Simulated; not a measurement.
# Si2Ni: relaxing cell and atoms, part 4 of 4

Aim: for Si2Ni, 4 runs in a chain (relaxing cell and atoms).

DFT PBE, scalar-relativistic, plane waves, PAW. The steps go on from the part before.

**5. Relaxing cell and atoms**

It takes the final geometry of step 2: the cell is strained.

Contents of input.yaml:

```yaml
crystal:
  lattice:
    - [3.9073632971, 0.0, 0.0]
    - [-1.9536816485, 3.3838758771, 0.0]
    - [0.0, 0.0, 9.3225306458]
  atoms:
    - { symbol: Si, position: [0.6666666667, 0.3333333333, 0.0833112362] }
    - { symbol: Ni, position: [0.0, 0.0, 0.1666666667] }
    - { symbol: Si, position: [0.3333333333, 0.6666666667, 0.2500220971] }
    - { symbol: Si, position: [0.0, 0.0, 0.4166445695] }
    - { symbol: Ni, position: [0.3333333333, 0.6666666667, 0.5] }
    - { symbol: Si, position: [0.6666666667, 0.3333333333, 0.5833554305] }
    - { symbol: Si, position: [0.3333333333, 0.6666666667, 0.7499779029] }
    - { symbol: Ni, position: [0.6666666667, 0.3333333333, 0.8333333333] }
    - { symbol: Si, position: [0.0, 0.0, 0.9166887638] }
scf:
  occupations: { method: methfessel_paxton, width: 0.1 }
output:
  forces: true
  stress: true
  eigenvalues: true
  write_density: true
  write_potential: true
  elf: true
  volumetric_format: npy
kpoints:
  mp_grid: { grid: [18, 18, 6] }
hamiltonian:
  xc: pbe
relax:
  f_tol: 0.005
  adjacent_minimum: "off"
  cell: { stress_tol: 0.03, fix: [a, b, alpha, beta, gamma] }
```

On the command line:

```
$ dft run input.yaml --threads 4 --pin off --max-ram 10240MiB --backend cpu --events-out ev --progress --plain --runs-dir out
```

Log:

```text
Warning: RAYON_NUM_THREADS=4 ignored (pool sized by the plan → 4); use --threads N
Engine: dft, x86_64-unknown-linux-gnu
Pseudopotentials: kind: paw
Pseudopotential: Si, paw, valence charge 4, recommended cutoff 420 eV (normal), Si.paw
Pseudopotential: Ni, paw, valence charge 18, recommended cutoff 420 eV (normal), Ni.paw
Functional definition: PBE
  parameter kappa = 0.804
  parameter beta = 0.06672455060314922
  exchange = pbe_x(kappa = kappa, mu = beta*pi^2/3)
  correlation = pbe_c(beta = beta)
Crystal: 9 atoms, lattice volume = 123.263 Å³
Basis set: ecut = 420 eV, 2455 PW (Γ), exchange–correlation on 54×54×128 points (8 copies of the dense FFT grid, shifted against one another)
Bands: 48, of which v1, the nominal top of the filled ones, is band 39 counted from 1 (38 counted from 0)
Symmetry: 36 space group operations
Space group: R-3m (ITA 166), of the structure as read, at distance tolerance 5.0e-5 Å
k-points: 202 of 1944
Non-local potential: Si, projectors of the file, l = 0: 2, l = 1: 2, l = 2: 2
Non-local potential: Ni, projectors of the file, l = 0: 3, l = 1: 2, l = 2: 3, l = 3: 1
PAW form: soft (Blöchl's): semilocal exchange-correlation on the pseudo side does not see the compensation charge
PAW one-centre angular grid: Si, 110 points (default); XC on 64 Gauss nodes
PAW one-centre angular grid: Ni, 590 points (default); XC on 64 Gauss nodes
Initial density: superposition of atomic densities (neutral atoms: chi_scale 0, normalization atom), corrected by the library's trained network
Initial wavefunctions: pseudopotential atomic-orbital guess
Functional: x = pbe(κ = 0.804, μ = 0.2195149727645171), c = pbe(β = 0.06672455060314922)
SCF iter   1: F=—  HF=-21337.160870 eV  |F-HF|=—  |Δ(HF+E_count)|=         —  Δρ=8.95e-3  dr2=7.03e-2  ethr=1.77e-3  ⟨swp⟩=7.8  Hψ=41858  notcnv=0  defer=5
preconditioner: auto → Kerker (q_TF=auto, 2.528 Å⁻¹)  [metal: Δε(μ)=0.007 eV  Ē_g=7.170 eV  σ=0.100 eV  W_gap=0.06  n_scr=36 (ndim 8)  ℏωp=24.6 eV  f_vac=0.001  D(μ)=2.72/eV (n_scr^D=22)]
SCF iter   2: F=—  HF=-21337.154588 eV  |F-HF|=—  |Δ(HF+E_count)|=   6.28e-3  S|Δr|=    0.00e0  Δρ=3.82e-3  dr2=1.51e-2  ethr=9.01e-5  ⟨swp⟩=1.9  Hψ=12012  notcnv=0  defer=30
SCF iter   3: F=—  HF=-21337.153100 eV  |F-HF|=—  |Δ(HF+E_count)|=   1.49e-3  S|Δr|=    0.00e0  Δρ=5.83e-4  dr2=2.28e-4  ethr=1.94e-5  ⟨swp⟩=2.1  Hψ=11919  notcnv=0  defer=30
SCF iter   4: F=—  HF=-21337.153216 eV  |F-HF|=—  |Δ(HF+E_count)|=   1.15e-4  S|Δr|=    0.00e0  Δρ=1.88e-4  dr2=6.31e-5  ethr=2.92e-7  ⟨swp⟩=2.0  Hψ=16913  notcnv=0  defer=30
SCF iter   5: F=—  HF=-21337.153215 eV  |F-HF|=—  |Δ(HF+E_count)|=   9.19e-7  S|Δr|=    0.00e0  Δρ=2.47e-4  dr2=5.26e-5  ethr=8.09e-8  ⟨swp⟩=2.0  Hψ=14608  notcnv=0  defer=30
SCF iter   6: F=—  HF=-21337.153214 eV  |F-HF|=—  |Δ(HF+E_count)|=   3.95e-7  S|Δr|=    0.00e0  Δρ=3.68e-5  dr2=2.94e-6  ethr=6.74e-8  ⟨swp⟩=2.1  Hψ=11523  notcnv=0  defer=30
SCF iter   7: F=—  HF=-21337.153216 eV  |F-HF|=—  |Δ(HF+E_count)|=   1.95e-6  S|Δr|=    0.00e0  Δρ=1.33e-5  dr2=2.38e-7  ethr=3.77e-9  ⟨swp⟩=2.0  Hψ=14572  notcnv=0  defer=30
SCF iter   8: F=-21337.153216 eV  HF=-21337.153216 eV  |F-HF|=1.01e-9  |Δ(HF+E_count)|=   1.53e-7  S|Δr|=    0.00e0  Δρ=2.49e-6  dr2=8.90e-9  ethr=1.28e-10  ⟨swp⟩=13.7  Hψ=70412  notcnv=0
SCF 1 converged in 8 iterations: F = -21337.153216 eV  dr2 = 8.90e-9
relax step   1: F+E_penalty+E_count = -21337.15321634 eV  Δ(F+E_penalty+E_count) = +0.000e0 eV  max|allowed force component| = 1.994e-1 eV/Å  Δτ_max = 0.0000 Å  P = -2.406 GPa  Ω = 123.263 Å³  fix = [a, b, alpha, beta, gamma]  reactions: a -4.531, b -4.531 GPa  (8 SCF iters, dr2 threshold 1.00e-7 eV, accepted)
Crystal: 9 atoms, lattice volume = 123.385 Å³
Initial density: handed on by an earlier stage of this run
Initial wavefunctions: those handed on with the density
iter 1 solved again at ethr=3.85e-7 eV; its pass at ethr=3.10e-3 eV (dr2=3.00e-4 eV) is discarded
SCF iter   1: F=—  HF=-21337.160894 eV  |F-HF|=—  |Δ(HF+E_count)|=         —  Δρ=5.92e-4  dr2=3.39e-4  ethr=3.85e-7  ⟨swp⟩=2.7  Hψ=44015  notcnv=0
preconditioner: auto → Kerker (q_TF=auto, 2.528 Å⁻¹)  [metal: Δε(μ)=0.003 eV  Ē_g=7.187 eV  σ=0.100 eV  W_gap=0.02  n_scr=36 (ndim 8)  ℏωp=24.6 eV  f_vac=0.002  D(μ)=2.82/eV (n_scr^D=24)]
SCF iter   2: F=—  HF=-21337.160796 eV  |F-HF|=—  |Δ(HF+E_count)|=   9.78e-5  S|Δr|=    0.00e0  Δρ=3.30e-4  dr2=1.29e-4  ethr=3.85e-7  ⟨swp⟩=1.1  Hψ=9716  notcnv=0
SCF iter   3: F=—  HF=-21337.160763 eV  |F-HF|=—  |Δ(HF+E_count)|=   3.24e-5  S|Δr|=    0.00e0  Δρ=9.24e-5  dr2=6.94e-6  ethr=1.65e-7  ⟨swp⟩=2.0  Hψ=14643  notcnv=0
SCF iter   4: F=-21337.160762 eV  HF=-21337.160762 eV  |F-HF|=3.89e-7  |Δ(HF+E_count)|=   1.38e-6  S|Δr|=    0.00e0  Δρ=2.44e-5  dr2=6.40e-7  ethr=1.15e-9  ⟨swp⟩=9.0  Hψ=77607  notcnv=0
SCF 2 converged in 4 iterations: F = -21337.160762 eV  dr2 = 6.40e-7
relax step   2: F+E_penalty+E_count = -21337.16076165 eV  Δ(F+E_penalty+E_count) = -7.545e-3 eV  max|allowed force component| = 1.164e-1 eV/Å  Δτ_max = 0.0068 Å  P = -2.587 GPa  Ω = 123.385 Å³  energy of the carried Pulay correction = -3.044e-5 eV  fix = [a, b, alpha, beta, gamma]  reactions: a -4.417, b -4.417 GPa  (4 SCF iters, dr2 threshold 9.00e-7 eV, accepted)
Crystal: 9 atoms, lattice volume = 123.551 Å³
iter 1 solved again at ethr=7.89e-7 eV; its pass at ethr=3.10e-3 eV (dr2=6.15e-4 eV) is discarded
SCF iter   1: F=—  HF=-21337.164962 eV  |F-HF|=—  |Δ(HF+E_count)|=         —  Δρ=8.40e-4  dr2=6.81e-4  ethr=7.89e-7  ⟨swp⟩=2.7  Hψ=44414  notcnv=0
preconditioner: auto → Kerker (q_TF=auto, 2.527 Å⁻¹)  [metal: Δε(μ)=0.009 eV  Ē_g=7.178 eV  σ=0.100 eV  W_gap=0.08  n_scr=36 (ndim 8)  ℏωp=24.5 eV  f_vac=0.002  D(μ)=2.85/eV (n_scr^D=24)]
SCF iter   2: F=—  HF=-21337.164808 eV  |F-HF|=—  |Δ(HF+E_count)|=   1.54e-4  S|Δr|=    0.00e0  Δρ=4.68e-4  dr2=2.58e-4  ethr=7.89e-7  ⟨swp⟩=1.1  Hψ=9721  notcnv=0
SCF iter   3: F=—  HF=-21337.164746 eV  |F-HF|=—  |Δ(HF+E_count)|=   6.18e-5  S|Δr|=    0.00e0  Δρ=1.42e-4  dr2=1.63e-5  ethr=3.31e-7  ⟨swp⟩=2.1  Hψ=14614  notcnv=0
SCF iter   4: F=—  HF=-21337.164743 eV  |F-HF|=—  |Δ(HF+E_count)|=   3.11e-6  S|Δr|=    0.00e0  Δρ=3.45e-5  dr2=1.35e-6  ethr=2.08e-8  ⟨swp⟩=2.1  Hψ=14369  notcnv=0
SCF iter   5: F=-21337.164743 eV  HF=-21337.164743 eV  |F-HF|=1.53e-8  |Δ(HF+E_count)|=   2.56e-8  S|Δr|=    0.00e0  Δρ=1.08e-5  dr2=1.64e-7  ethr=1.15e-9  ⟨swp⟩=10.6  Hψ=70895  notcnv=0
SCF 3 converged in 5 iterations: F = -21337.164743 eV  dr2 = 1.64e-7
relax step   3: F+E_penalty+E_count = -21337.16474320 eV  Δ(F+E_penalty+E_count) = -3.982e-3 eV  max|allowed force component| = 3.002e-3 eV/Å  Δτ_max = 0.0096 Å  P = -2.800 GPa  Ω = 123.551 Å³  energy of the carried Pulay correction = -7.180e-5 eV  fix = [a, b, alpha, beta, gamma]  reactions: a -4.229, b -4.229 GPa  (5 SCF iters, dr2 threshold 9.00e-7 eV, accepted)
Crystal: 9 atoms, lattice volume = 123.572 Å³
iter 1 solved again at ethr=1.57e-9 eV; its pass at ethr=3.10e-3 eV (dr2=1.23e-6 eV) is discarded
SCF iter   1: F=—  HF=-21337.164780 eV  |F-HF|=—  |Δ(HF+E_count)|=         —  Δρ=3.19e-5  dr2=1.27e-6  ethr=1.57e-9  ⟨swp⟩=2.2  Hψ=43046  notcnv=0
preconditioner: auto → Kerker (q_TF=auto, 2.527 Å⁻¹)  [metal: Δε(μ)=0.001 eV  Ē_g=7.176 eV  σ=0.100 eV  W_gap=0.01  n_scr=36 (ndim 8)  ℏωp=24.5 eV  f_vac=0.002  D(μ)=2.84/eV (n_scr^D=24)]
SCF iter   2: F=—  HF=-21337.164744 eV  |F-HF|=—  |Δ(HF+E_count)|=   3.68e-5  S|Δr|=    0.00e0  Δρ=1.72e-5  dr2=5.17e-7  ethr=1.57e-9  ⟨swp⟩=1.1  Hψ=9745  notcnv=0
SCF iter   3: F=—  HF=-21337.164743 eV  |F-HF|=—  |Δ(HF+E_count)|=   6.58e-8  S|Δr|=    0.00e0  Δρ=9.03e-6  dr2=8.54e-8  ethr=6.62e-10  ⟨swp⟩=2.4  Hψ=14615  notcnv=0
SCF iter   4: F=—  HF=-21337.164743 eV  |F-HF|=—  |Δ(HF+E_count)|=   3.22e-9  S|Δr|=    0.00e0  Δρ=3.01e-6  dr2=1.51e-8  ethr=1.09e-10  ⟨swp⟩=2.0  Hψ=14073  notcnv=0
SCF iter   5: F=-21337.164743 eV  HF=-21337.164743 eV  |F-HF|=5.68e-10  |Δ(HF+E_count)|=   5.42e-9  S|Δr|=    0.00e0  Δρ=7.22e-7  dr2=9.82e-10  ethr=1.08e-11  ⟨swp⟩=7.0  Hψ=54799  notcnv=0
SCF 4 converged in 5 iterations: F = -21337.164743 eV  dr2 = 9.82e-10
relax step   4: F+E_penalty+E_count = -21337.16474346 eV  Δ(F+E_penalty+E_count) = -2.690e-7 eV  max|allowed force component| = 1.836e-5 eV/Å  Δτ_max = 0.0002 Å  P = -2.822 GPa  Ω = 123.572 Å³  energy of the carried Pulay correction = -7.692e-5 eV  fix = [a, b, alpha, beta, gamma]  reactions: a -4.234, b -4.234 GPa  (5 SCF iters, dr2 threshold 8.44e-9 eV, accepted)
Initial wavefunctions: pseudopotential atomic-orbital guess (no wavefunctions were taken with the density)
iter 1 solved again at ethr=3.61e-6 eV; its pass at ethr=3.10e-3 eV (dr2=2.82e-3 eV) is discarded
SCF iter   1: F=—  HF=-21337.164717 eV  |F-HF|=—  |Δ(HF+E_count)|=         —  Δρ=1.35e-4  dr2=4.66e-7  ethr=3.61e-6  ⟨swp⟩=2.9  Hψ=61881  notcnv=0
eigensolver tolerance schedule: the retry pair's looser diagonalisation over-reported the residual by 6040.20 of it (diagonalisation noise at an unbounded share of the residual, at the tolerance the schedule requests for it); recorded, not acted on — ethr = c·dr2/N_el stays at c = 1.0e-1
SCF iter   2: F=—  HF=-21337.164787 eV  |F-HF|=—  |Δ(HF+E_count)|=   6.98e-5  S|Δr|=    0.00e0  Δρ=6.85e-5  dr2=1.23e-7  ethr=5.97e-10  ⟨swp⟩=3.0  Hψ=21738  notcnv=0
SCF iter   3: F=—  HF=-21337.164824 eV  |F-HF|=—  |Δ(HF+E_count)|=   3.75e-5  S|Δr|=    0.00e0  Δρ=4.16e-6  dr2=1.03e-8  ethr=1.57e-10  ⟨swp⟩=1.0  Hψ=9696  notcnv=0
SCF iter   4: F=—  HF=-21337.164824 eV  |F-HF|=—  |Δ(HF+E_count)|=   2.76e-8  S|Δr|=    0.00e0  Δρ=5.89e-7  dr2=3.26e-10  ethr=1.32e-11  ⟨swp⟩=2.0  Hψ=11616  notcnv=0
SCF iter   5: F=—  HF=-21337.164824 eV  |F-HF|=—  |Δ(HF+E_count)|=  3.60e-10  S|Δr|=    0.00e0  Δρ=1.90e-7  dr2=7.21e-11  ethr=1.00e-12  ⟨swp⟩=8.3  Hψ=53701  notcnv=0
SCF iter   6: F=-21337.164824 eV  HF=-21337.164824 eV  |F-HF|=1.82e-11  |Δ(HF+E_count)|=  4.73e-11  S|Δr|=    0.00e0  Δρ=2.02e-7  dr2=2.67e-11  ethr=1.00e-12  ⟨swp⟩=6.0  Hψ=43504  notcnv=0
SCF 5 converged in 6 iterations: F = -21337.164824 eV  dr2 = 2.67e-11
relax step   5: F+E_penalty+E_count = -21337.16482429 eV  Δ(F+E_penalty+E_count) = -8.082e-5 eV  max|allowed force component| = 4.452e-6 eV/Å  Δτ_max = 0.0000 Å  P = -2.822 GPa  Ω = 123.572 Å³  fix = [a, b, alpha, beta, gamma]  reactions: a -4.235, b -4.235 GPa  stress off target by 3.29e-3 GPa on what of the cell is left free  SCF on the basis re-selected at this cell (its energy is not comparable with the rows above)  (6 SCF iters)
basis re-selected at this cell: Δ(F+E_penalty+E_count) = -8.082e-5 eV, ΔP = +0.000 GPa vs the last step (what re-selecting the basis moved, of the pressure what is left beyond the Pulay correction that the steps carried, after the strain that the cell walked since its last selection, with what the two solves' SCF thresholds leave and, on support functions, any second-order correction that the steps lacked; it is no measure of the basis error at this ecutwfc). This SCF's stress stands 3.29e-3 GPa from its target on what of the cell is left free (relax.cell.stress_tol is 3.00e-2 GPa) and its largest allowed force component is 4.45e-6 eV/Å (relax.f_tol is 5.00e-3 eV/Å): within both
SCF converged after 6 iterations
Stability not checked: this state was not tested for a lower state beside it, because cold or Methfessel-Paxton smearing, or corrected tetrahedra, fill the levels in a way that the test cannot read (fill_not_monotonic; see scf.lower_state_search)
Free energy (F): -21337.164824 eV
Harris-Foulkes:  -21337.164824 eV  (|F-HF|=1.82e-11)
Internal energy: -21337.164434 eV  (E = F + TS)
E sigma→0 (E₀):  -21337.164727 eV
Entropy (-TS):   -0.000390 eV (-0.043 meV/atom)
Fermi energy:    12.499454 eV
--- Per-component energies (eV) ---
  E_band       = -1073.417786
  E_kinetic    = 1103.702790
  E_local      = -14883.011974  (includes V_loc(G=0)·N_el)
  E_nonlocal   = 2039.616855
  E_hartree    = 6430.344403
  E_xc         = -594.674675
  E_vxc        = -621.241625  (∫ρ·V_xc dr)
  E_paw        = -7955.036021  (= ΣΔE_a)
  E_vpaw       = -1573.174840  (= ΣTr[D̂ρ^β])
  E_aug_tail   = 0.001498  (compensation charges beyond the density's cutoff)
  E_ewald      = -7478.107311
  E_smearing   = -0.000390  (= −TS)
  E_closure    = 0.000000  (closes the sum)
  Σ components = -21337.164824   (vs F -21337.164824, Δ=0.00e0)
--- Forces (eV/Å), atoms counted from 1 ---
  atom   1  Si     0.00000000    -0.00000000     0.00000445
  atom   2  Ni     0.00000000     0.00000000     0.00000000
  atom   3  Si     0.00000000     0.00000000    -0.00000445
  atom   4  Si     0.00000000    -0.00000000     0.00000445
  atom   5  Ni    -0.00000000    -0.00000000     0.00000000
  atom   6  Si    -0.00000000     0.00000000    -0.00000445
  atom   7  Si     0.00000000    -0.00000000     0.00000445
  atom   8  Ni    -0.00000000     0.00000000     0.00000000
  atom   9  Si    -0.00000000     0.00000000    -0.00000445
  max |Σ_I F_I| component: 6.17e-17 eV/Å
--- Stress (GPa, compression-positive) ---
       -4.235122      -0.000000       0.000000
       -0.000000      -4.235122      -0.000000
        0.000000      -0.000000       0.003290
  P = ⅓ Tr σ = -2.8223 GPa (-28.223 kbar)
--- Band table (eV; the first three rows and the last of 202) ---
  k-point 0: bands = ["-91.8939", "-91.8939", "-91.8939", "-52.2917", "-52.2917", "-52.2917", "-52.2917", "-52.2916", "-52.2916", "-52.2812", "-52.2812", "-52.2805", "-0.9205", "0.6822", "0.6822", "4.9154", "4.9154", "7.5846", "7.5846", "7.6772", "7.9247", "7.9247", "7.9247", "7.9247", "9.2445", "9.2445", "9.2445", "9.2445", "9.2763", "9.2763", "9.5791", "9.5791", "11.8049", "11.8049", "11.8049", "11.8049", "11.9038", "13.6589", "13.6589", "14.1421", "14.1421", "14.3659", "14.4792", "14.4792", "14.4792", "14.4792", "14.7424", "14.7424"]
  k-point 1: bands = ["-91.8939", "-91.8939", "-91.8939", "-52.2917", "-52.2917", "-52.2916", "-52.2916", "-52.2916", "-52.2916", "-52.2813", "-52.2810", "-52.2806", "-0.8748", "0.2030", "1.2318", "4.1626", "5.6405", "7.5772", "7.5990", "7.5990", "7.8598", "7.8598", "7.9682", "7.9682", "9.1968", "9.1968", "9.2562", "9.2668", "9.2668", "9.3305", "9.3305", "10.0497", "11.4561", "11.4561", "11.9417", "12.2019", "12.2019", "13.4155", "13.7219", "13.8446", "13.8793", "13.8793", "14.3202", "14.3202", "14.7107", "14.7107", "14.9974", "15.0053"]
  k-point 2: bands = ["-91.8939", "-91.8939", "-91.8939", "-52.2917", "-52.2917", "-52.2916", "-52.2916", "-52.2916", "-52.2916", "-52.2813", "-52.2809", "-52.2806", "-0.7380", "-0.1965", "1.8255", "3.4352", "6.2982", "7.2931", "7.6407", "7.6407", "7.7819", "7.7819", "7.9908", "7.9908", "9.0693", "9.1901", "9.1901", "9.2417", "9.2417", "9.4234", "9.4234", "10.6669", "11.2021", "11.2021", "11.9002", "12.6182", "12.6182", "13.0078", "13.1400", "13.4633", "13.4633", "13.9617", "14.2287", "14.2287", "14.8490", "15.0046", "15.0046", "15.3219"]
  k-point 201: bands = ["-91.8939", "-91.8939", "-91.8939", "-52.2920", "-52.2920", "-52.2920", "-52.2919", "-52.2919", "-52.2919", "-52.2809", "-52.2809", "-52.2809", "3.1548", "3.1548", "3.1548", "3.4265", "3.4265", "3.4265", "6.7532", "6.7532", "6.7532", "6.7837", "6.7837", "6.7837", "8.6499", "8.6499", "8.6499", "9.1496", "9.1496", "9.1496", "9.3671", "9.3671", "9.3671", "9.7837", "9.7837", "9.7837", "10.4438", "10.4438", "10.4438", "14.3175", "14.3175", "14.3175", "14.7109", "14.7109", "14.7109", "18.0427", "18.0427", "18.0427"]
--- Relaxed structure (4 steps of the walk, 4 accepted, 1 SCFs on fresh bases) ---
  F+E_penalty+E_count = -21337.16482429 eV   max|allowed force component| = 4.452e-6 eV/Å   (the final SCF, on the basis selected at the relaxed cell)
  cell:  # Å, volume = 123.5721 Å³
    - [3.907363297097966, -2.8867513641866547e-11, -9.856263381251026e-82]
    - [-1.953681648523983, 3.383875877116195, -1.3405253838514088e-81]
    - [-2.351593912306315e-81, -5.0508220349520385e-81, 9.345924706186484]
  atoms:
    - { symbol: Si, position: [0.6666666666666666, 0.3333333333333333, 0.08509469463614135] }
    - { symbol: Ni, position: [-1.032545400948379e-35, -1.1066788253398382e-35, 0.16666666666666666] }
    - { symbol: Si, position: [0.3333333333333333, 0.6666666666666666, 0.248238638697192] }
    - { symbol: Si, position: [-1.5747151091671173e-19, -1.574715109180551e-19, 0.4184280279694747] }
    - { symbol: Ni, position: [0.3333333333333333, 0.6666666666666666, 0.5000000000000001] }
    - { symbol: Si, position: [0.6666666666666666, 0.3333333333333333, 0.5815719720305252] }
    - { symbol: Si, position: [0.3333333333333333, 0.6666666666666666, 0.751761361302808] }
    - { symbol: Ni, position: [0.6666666666666666, 0.3333333333333333, 0.8333333333333334] }
    - { symbol: Si, position: [1.574715109167117e-19, 1.5747151091805507e-19, 0.9149053053638586] }
```

Wall time 2.3 min (4 threads of Intel Xeon Platinum 8259CL at 2.50GHz (Skylake/Cascade Lake), shared host); peak memory 1.2 GiB.

The steps of the relaxation:

| step | energy from step 1 (eV/cell) | largest force component (eV/Å) | pressure (GPa) | volume (Å³) |
| --- | --- | --- | --- | --- |
| 1 | 0.0000 | 0.1994 | -2.41 | 123.26 |
| 2 | -0.0075 | 0.1164 | -2.59 | 123.39 |
| 3 | -0.0115 | 0.0030 | -2.80 | 123.55 |
| 4 | -0.0115 | 0.0000 | -2.82 | 123.57 |
| 5 | -0.0116 | 0.0000 | -2.82 | 123.57 |

Step 1 is the start. Step 5 repeats the geometry before it on a plane-wave basis chosen anew for that cell, so its energy need not be comparable with the rows above.

|  | before | after | change |
| --- | --- | --- | --- |
| a (Å) | 3.907 | 3.907 | 0.0 % |
| b (Å) | 3.907 | 3.907 | 0.0 % |
| c (Å) | 9.323 | 9.346 | +0.3 % |
| volume (Å³/atom) | 13.70 | 13.73 | +0.3 % |
| shortest distance (Å) | 2.330 | 2.353 | +1.0 % |
| space group (0.01 Å) | R-3m | R-3m | same |

Forces and stress were held to the start's 36 operations: a distortion of lower symmetry was not tested.

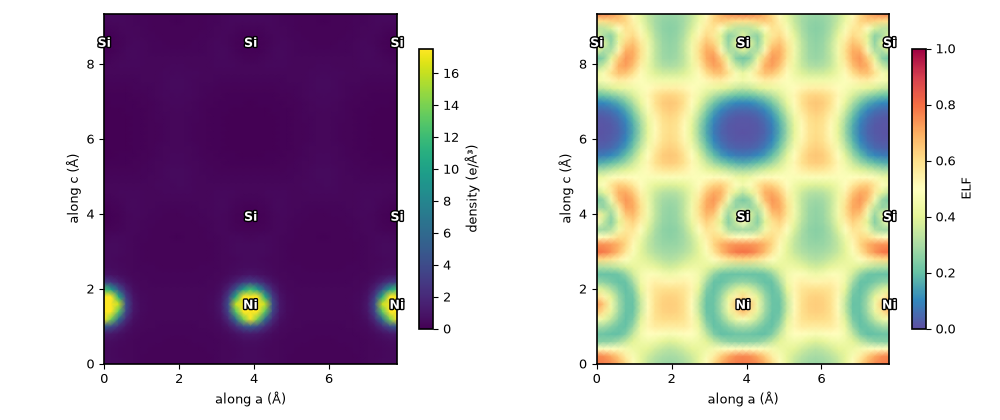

Density (left) and ELF (right) in a lattice plane of the grid's cell (edges 3.91 and 9.35 Å, at 0.000 of the third edge), which holds Ni and Si. Only atoms in the plane are labelled; the density scale stops at 17.54 e/Å³. Both are smooth fields of the valence electrons: close to the nuclei they are not physical.

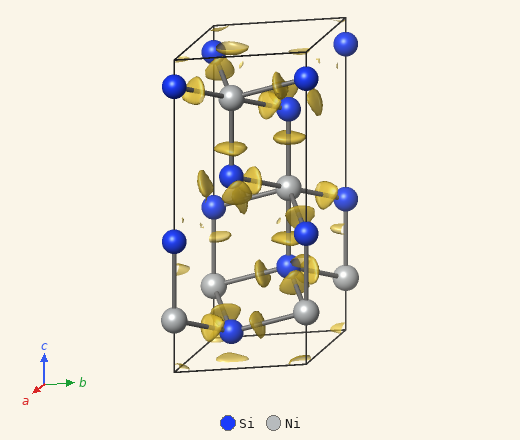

Surface of ELF = 0.73, drawn in one cell.

Outside the cores ELF peaks at 0.79 on the Si–Ni line, 0.9 Å from Si.

**6. Summary of results**

The summary covers parts 1 to 4.

| step | volume (Å³/atom) | pressure (GPa) | energy above the lowest (meV/atom) | gap on the mesh (eV) | time |
| --- | --- | --- | --- | --- | --- |
| 2 | 13.46 | 0.0 | 0.0 | 0.00 | 1.9 min |
| 3 | 13.55 | -1.0 | 0.6 | 0.00 | 85 s |
| 4 | 13.64 | -1.9 | 2.5 | 0.00 | 1.9 min |
| 5 | 13.73 | -2.8 | 5.5 | 0.00 | 2.3 min |

```
                           quantity                                                                      value
relaxed cell, step 2 (conventional)  a = 5.445 Å, b = 5.445 Å, c = 5.445 Å, α = 90.00°, β = 90.00°, γ = 90.00°
```

**Reading.** The final runs have no spin polarisation, so no magnetic state was tried and one may lie lower.
